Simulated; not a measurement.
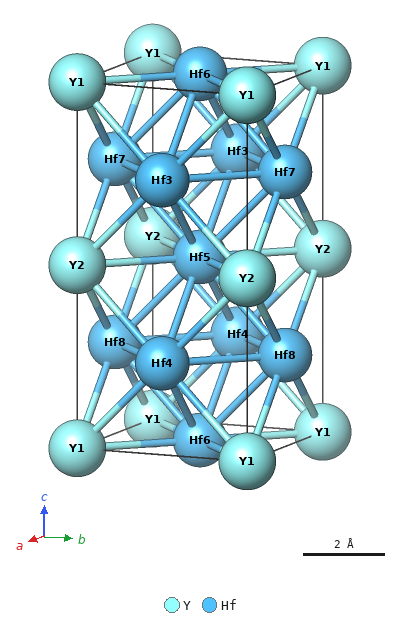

*The structure as given in the input (ball-and-stick view of the cell of the calculation, seen slightly off an axis; atoms are numbered from 1 in the order of the input).*

Near neighbours in the crystal (not all of them lie inside the picture): Y has 12 Hf at 3.25 Å; Hf has 8 Hf at 3.25 Å and 4 Y at 3.25 Å.

# Single-point calculation, with input and output: YHf₃

The run: single-point calculation of YHf₃ (Pm-3m, 8 atoms in the cell). Method and program: DFT PBE, scalar-relativistic, plane waves, PAW, no spin polarisation.

The structure was made by swapping elements on the sites of another compound; it need not be a known phase. It belongs to a series of runs on one base structure; here: Cu3Au (L1_2) type (Pm-3m, No. 221); cell x2. Figures and captions count atoms from 1; the log counts them from 0 in places.

## What the program printed
```
Engine: dft, x86_64-unknown-linux-gnu
Pseudopotentials: kind: paw
Pseudopotential: Y, paw, valence charge 11, recommended cutoff 420 eV (normal), Y.paw
Pseudopotential: Hf, paw, valence charge 26, recommended cutoff 420 eV (normal), Hf.paw
Functional definition: PBE
  parameter kappa = 0.804
  parameter beta = 0.06672455060314922
  exchange = pbe_x(kappa = kappa, mu = beta*pi^2/3)
  correlation = pbe_c(beta = beta)
Crystal: 8 atoms, lattice volume = 194.560 Å³
Basis set: ecut = 420 eV, 3823 PW (Γ), exchange–correlation on 64×64×128 points (8 copies of the dense FFT grid, shifted against one another)
Bands: 107, of which v1, the nominal top of the filled ones, is band 89 counted from 1 (88 counted from 0)
Symmetry: 32 space group operations
Space group: Pm-3m (ITA 221), of the structure as read, at distance tolerance 5.8e-5 Å
k-points: 30 of 144
Non-local potential: Y, projectors of the file, l = 0: 3, l = 1: 2, l = 2: 2, l = 3: 1
Non-local potential: Hf, projectors of the file, l = 0: 3, l = 1: 2, l = 2: 2, l = 3: 3
PAW form: soft (Blöchl's): semilocal exchange-correlation on the pseudo side does not see the compensation charge
PAW one-centre angular grid: Y, 590 points (default); XC on 64 Gauss nodes
PAW one-centre angular grid: Hf, 590 points (default); XC on 64 Gauss nodes
Initial density: superposition of atomic densities (neutral atoms: chi_scale 0, normalization atom), corrected by the library's trained network
Initial wavefunctions: pseudopotential atomic-orbital guess
Functional: x = pbe(κ = 0.804, μ = 0.2195149727645171), c = pbe(β = 0.06672455060314922)
SCF iter   1: F=—  HF=-102024.031590 eV  |F-HF|=—  |Δ(HF+E_count)|=         —  Δρ=2.37e-3  dr2=9.04e-3  ethr=1.77e-3  ⟨swp⟩=4.6  Hψ=9355  notcnv=0  defer=2
preconditioner: auto → Kerker (q_TF=auto, 2.688 Å⁻¹)  [metal: Δε(μ)=0.015 eV  Ē_g=16.720 eV  σ=0.100 eV  W_gap=0.09  n_scr=54 (ndim 8)  ℏωp=33.9 eV  f_vac=0.000  D(μ)=11.33/eV (n_scr^D=116)]
SCF iter   2: F=—  HF=-102024.034585 eV  |F-HF|=—  |Δ(HF+E_count)|=   3.00e-3  Δρ=1.51e-3  dr2=4.00e-3  ethr=5.08e-6  ⟨swp⟩=2.0  Hψ=4343  notcnv=0  defer=3
SCF iter   3: F=—  HF=-102024.034679 eV  |F-HF|=—  |Δ(HF+E_count)|=   9.35e-5  Δρ=2.21e-4  dr2=8.41e-5  ethr=2.25e-6  ⟨swp⟩=2.0  Hψ=3505  notcnv=0  defer=3
SCF iter   4: F=—  HF=-102024.035239 eV  |F-HF|=—  |Δ(HF+E_count)|=   5.60e-4  Δρ=1.01e-4  dr2=1.51e-5  ethr=4.73e-8  ⟨swp⟩=2.3  Hψ=6060  notcnv=0  defer=3
SCF iter   5: F=—  HF=-102024.035225 eV  |F-HF|=—  |Δ(HF+E_count)|=   1.34e-5  Δρ=3.34e-5  dr2=1.75e-6  ethr=8.50e-9  ⟨swp⟩=2.2  Hψ=5965  notcnv=0  defer=3
SCF iter   6: F=—  HF=-102024.035225 eV  |F-HF|=—  |Δ(HF+E_count)|=   4.23e-7  Δρ=1.53e-5  dr2=3.16e-7  ethr=9.86e-10  ⟨swp⟩=2.4  Hψ=5781  notcnv=0  defer=3
SCF iter   7: F=-102024.035225 eV  HF=-102024.035225 eV  |F-HF|=1.19e-8  |Δ(HF+E_count)|=   9.34e-8  Δρ=2.66e-6  dr2=1.60e-8  ethr=1.00e-12  ⟨swp⟩=5.9  Hψ=29684  notcnv=0
SCF 1 converged in 7 iterations: F = -102024.035225 eV  dr2 = 1.60e-8
  greatest PAW one-centre occupation: 0.998 electrons in one spin orbital (limit 2), on the Hf atom at site 5 (counted from 0), in its partial waves of l = 0
```

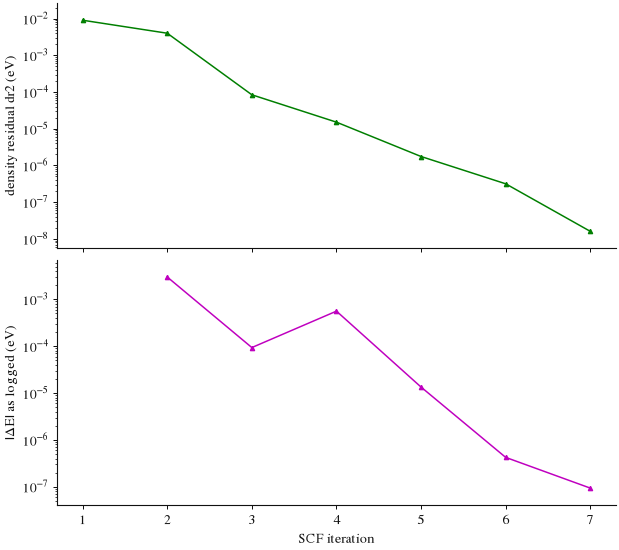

*Convergence of the self-consistent field: density residual dr2 and size of the energy change against the SCF iteration.*

The residual falls at every step.

```
SCF converged after 7 iterations
Free energy (F): -102024.035225 eV
Harris-Foulkes:  -102024.035225 eV  (|F-HF|=1.19e-8)
Internal energy: -102023.978477 eV  (E = F + TS)
E sigma→0 (E₀):  -102024.006851 eV
Entropy (-TS):   -0.056748 eV (-7.093 meV/atom)
Fermi energy:    16.830444 eV
--- Per-component energies (eV) ---
  E_band       = -336.559995
  E_kinetic    = 3154.761239
  E_local      = -35104.433382  (includes V_loc(G=0)·N_el)
  E_nonlocal   = -7366.878153
  E_hartree    = 16271.607205
  E_xc         = -2146.077649
  E_vxc        = -1993.702144  (∫ρ·V_xc dr)
  E_paw        = -47215.119228  (= ΣΔE_a)
  E_vpaw       = 8430.487943  (= ΣTr[D̂ρ^β])
  E_aug_tail   = -0.000000  (compensation charges beyond the density's cutoff)
  E_ewald      = -29617.838509
  E_smearing   = -0.056748  (= −TS)
  E_closure    = 0.000000  (closes the sum)
  Σ components = -102024.035225   (vs F -102024.035225, Δ=0.00e0)
--- Forces (eV/Å), atoms counted from 1 ---
  atom   1  Y     -0.00000000     0.00000000    -0.00000000
  atom   2  Y     -0.00000000     0.00000000    -0.00000000
  atom   3  Hf     0.00000000     0.00000000     0.00000000
  atom   4  Hf     0.00000000     0.00000000     0.00000000
  atom   5  Hf    -0.00000000     0.00000000    -0.00000000
  atom   6  Hf    -0.00000000    -0.00000000    -0.00000000
  atom   7  Hf    -0.00000000     0.00000000     0.00000000
  atom   8  Hf     0.00000000     0.00000000    -0.00000000
  max |Σ_I F_I| component: 3.28e-27 eV/Å
--- Stress (GPa, compression-positive) ---
        0.044992      -0.000000      -0.000000
       -0.000000       0.020347      -0.000000
       -0.000000      -0.000000       0.044992
  P = ⅓ Tr σ = 0.0368 GPa (0.368 kbar)
--- Band table (eV; the first three rows and the last of 30) ---
  k-point 0: bands = ["-45.1474", "-45.1333", "-45.1190", "-45.1052", "-45.1051", "-45.1050", "-24.9116", "-24.9113", "-13.9911", "-13.9900", "-13.9900", "-13.9076", "-13.9076", "-13.8366", "-13.7991", "-13.7991", "-13.7689", "-13.7616", "-13.7603", "-13.7603", "-13.7300", "-13.6076", "-13.6076", "-13.5639", "-13.5630", "-13.5630", "-5.0599", "-5.0148", "-5.0148", "-5.0025", "-5.0025", "-5.0024", "4.8687", "4.8722", "4.8727", "4.8727", "4.8760", "4.8760", "4.8783", "4.8795", "4.8795", "4.8795", "4.8814", "4.8814", "4.8866", "4.8924", "4.8992", "4.8996", "4.8996", "4.9009", "4.9011", "4.9011", "4.9048", "4.9052", "4.9052", "4.9058", "4.9072", "4.9085", "4.9102", "4.9102", "4.9111", "4.9111", "4.9128", "4.9131", "4.9131", "4.9167", "4.9202", "4.9202", "4.9245", "4.9246", "4.9247", "4.9296", "4.9296", "4.9297", "10.2575", "12.3447", "12.8319", "13.8509", "13.8517", "14.1665", "14.9915", "14.9915", "14.9920", "15.2912", "15.3077", "16.1269", "16.4877", "16.5729", "16.5729", "16.5962", "16.5962", "18.1109", "18.2946", "18.2946", "18.2952", "18.4483", "18.8750", "19.2511", "19.2514", "19.2514", "19.6288", "19.6288", "20.0693", "20.1534", "20.1534", "20.8336", "20.8339"]
  k-point 1: bands = ["-45.1460", "-45.1367", "-45.1157", "-45.1065", "-45.1052", "-45.1051", "-24.9115", "-24.9113", "-13.9809", "-13.9809", "-13.9767", "-13.9246", "-13.9246", "-13.8778", "-13.7885", "-13.7885", "-13.7679", "-13.7632", "-13.7632", "-13.7627", "-13.6871", "-13.6011", "-13.6011", "-13.5800", "-13.5694", "-13.5694", "-5.0515", "-5.0130", "-5.0130", "-5.0109", "-5.0043", "-5.0043", "4.8692", "4.8717", "4.8733", "4.8733", "4.8756", "4.8756", "4.8796", "4.8796", "4.8797", "4.8804", "4.8809", "4.8809", "4.8854", "4.8890", "4.8994", "4.9004", "4.9004", "4.9006", "4.9015", "4.9015", "4.9046", "4.9048", "4.9048", "4.9050", "4.9076", "4.9076", "4.9081", "4.9120", "4.9122", "4.9123", "4.9123", "4.9130", "4.9130", "4.9194", "4.9221", "4.9221", "4.9230", "4.9245", "4.9246", "4.9283", "4.9286", "4.9286", "10.4264", "11.6544", "13.4385", "13.8969", "14.0005", "14.2717", "14.9778", "15.0692", "15.0780", "15.0983", "15.0983", "15.7334", "15.9177", "15.9177", "16.9681", "17.3692", "17.3692", "17.8728", "18.0969", "18.3897", "18.3897", "18.8547", "18.9347", "18.9347", "19.0845", "19.1646", "19.1646", "19.4334", "20.5128", "20.5920", "20.7941", "20.7941", "20.8827"]
  k-point 2: bands = ["-45.1420", "-45.1420", "-45.1104", "-45.1104", "-45.1052", "-45.1052", "-24.9114", "-24.9114", "-13.9560", "-13.9560", "-13.9560", "-13.9560", "-13.9360", "-13.9360", "-13.7727", "-13.7727", "-13.7727", "-13.7727", "-13.7653", "-13.7653", "-13.6248", "-13.6248", "-13.5852", "-13.5852", "-13.5852", "-13.5852", "-5.0313", "-5.0313", "-5.0086", "-5.0086", "-5.0086", "-5.0086", "4.8705", "4.8705", "4.8745", "4.8745", "4.8745", "4.8745", "4.8801", "4.8801", "4.8801", "4.8801", "4.8828", "4.8828", "4.8836", "4.8836", "4.9000", "4.9000", "4.9017", "4.9017", "4.9017", "4.9017", "4.9044", "4.9044", "4.9051", "4.9051", "4.9051", "4.9051", "4.9101", "4.9101", "4.9128", "4.9128", "4.9128", "4.9128", "4.9183", "4.9183", "4.9243", "4.9243", "4.9245", "4.9245", "4.9257", "4.9257", "4.9257", "4.9257", "10.9139", "10.9139", "13.8568", "13.8568", "14.4196", "14.4196", "14.6105", "14.6105", "15.3314", "15.3314", "15.4128", "15.4128", "15.4128", "15.4128", "17.5943", "17.5943", "18.1501", "18.1501", "18.1944", "18.1944", "18.1944", "18.1944", "18.6963", "18.6963", "18.6963", "18.6963", "19.9377", "19.9377", "20.6360", "20.6360", "21.1175", "21.1175", "21.5537"]
  k-point 29: bands = ["-45.1192", "-45.1192", "-45.1192", "-45.1192", "-45.1189", "-45.1189", "-24.9101", "-24.9101", "-14.0112", "-14.0112", "-13.9819", "-13.9819", "-13.9335", "-13.9335", "-13.9335", "-13.9335", "-13.6735", "-13.6735", "-13.6735", "-13.6735", "-13.6202", "-13.6202", "-13.6148", "-13.6148", "-13.5467", "-13.5467", "-5.0276", "-5.0276", "-5.0276", "-5.0276", "-5.0215", "-5.0215", "4.8681", "4.8681", "4.8706", "4.8706", "4.8706", "4.8706", "4.8838", "4.8838", "4.8849", "4.8849", "4.8857", "4.8857", "4.8857", "4.8857", "4.8872", "4.8872", "4.8876", "4.8876", "4.8902", "4.8902", "4.8902", "4.8902", "4.8928", "4.8928", "4.9126", "4.9126", "4.9147", "4.9147", "4.9147", "4.9147", "4.9207", "4.9207", "4.9257", "4.9257", "4.9266", "4.9266", "4.9266", "4.9266", "4.9344", "4.9344", "4.9378", "4.9378", "13.6405", "13.6405", "13.7049", "13.7049", "13.7049", "13.7049", "14.6091", "14.6091", "16.6093", "16.6093", "16.8861", "16.8861", "16.8861", "16.8861", "17.0387", "17.0387", "17.5911", "17.5911", "17.5911", "17.5911", "17.7274", "17.7274", "17.9563", "17.9563", "18.2471", "18.2471", "18.5055", "18.5055", "18.5055", "18.5055", "18.8572", "18.8572", "21.5122"]
```

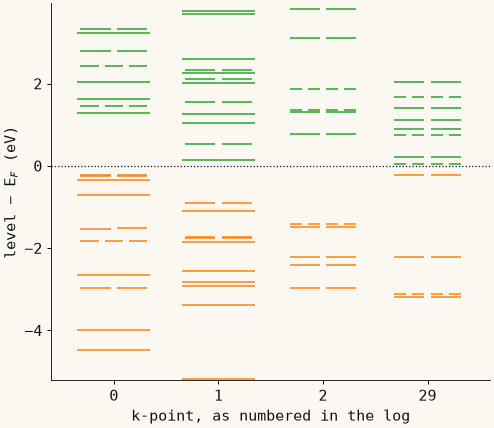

*Kohn–Sham levels near the Fermi level (dotted) at the few k-points that the log prints; levels within 0.02 eV of each other stand side by side.*

The system is metallic on the full mesh.

The run was set up as follows.

## Input file
```yaml
crystal:
  lattice:
    - [-4.5991149833, 0.0, 0.0]
    - [0.0, 0.0, -4.5991149833]
    - [0.0, -9.1982299665, 0.0]
  atoms:
    - { symbol: "Y", position: [0.0, 1.0, 1.0] }
    - { symbol: "Y", position: [0.0, 0.0, 0.5] }
    - { symbol: Hf, position: [1.0, 0.5, 0.75] }
    - { symbol: Hf, position: [1.0, 0.5, 0.25] }
    - { symbol: Hf, position: [0.5, 0.5, 0.5] }
    - { symbol: Hf, position: [0.5, 0.5, 1.0] }
    - { symbol: Hf, position: [0.5, 0.0, 0.75] }
    - { symbol: Hf, position: [0.5, 1.0, 0.25] }
basis:
  ecutwfc: 420
kpoints:
  mp_grid: { grid: [6, 6, 4] }
hamiltonian:
  xc: pbe
scf:
  occupations: { method: gaussian, width: 0.1 }
output:
  forces: true
  stress: true
  eigenvalues: true
```

Launched with:
```bash
dft run input.yaml --threads 1 --pin off --max-ram 2560MiB --backend cpu --events-out ev --progress --plain --runs-dir out
```

## Key numbers

```tsv
quantity	value
outcome	converged
space group (tolerance 0.01 Å)	Pm-3m (221)
electrons treated	178
free energy	−102024.0352 eV
Fermi energy	16.830 eV
gap on the k-point mesh	none (metallic)
pressure	0.04 GPa
largest force (length of the vector)	under 0.001 eV/Å
hardware	1 thread of Intel Xeon @ 2.50GHz (Skylake/Cascade Lake), 192 GiB of memory available, shared host
wall time	48 s
peak memory	0.79 GiB
```

Spin–orbit coupling is left out, which matters for Hf.
